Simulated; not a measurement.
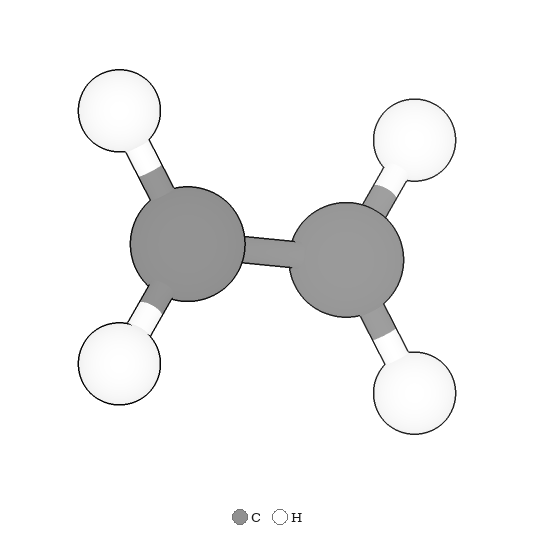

The picture shows a molecular structure as a ball-and-stick model.

The geometry was computed by an optimisation with PBE0-D4/def2-TZVP.

What is the molecular formula?

Answer. C₂H₄, 6 atoms: 2 carbon and 4 hydrogen.

Give the symmetry (Schoenflies symbol).

Answer. D2h.

The PBE0-D4/def2-TZVP relaxation behind this (6 atoms in its input) took 1.6 s of wall time on 4 threads of Arm Neoverse V1. The host was shared, so the time is rough. The program was a development build.
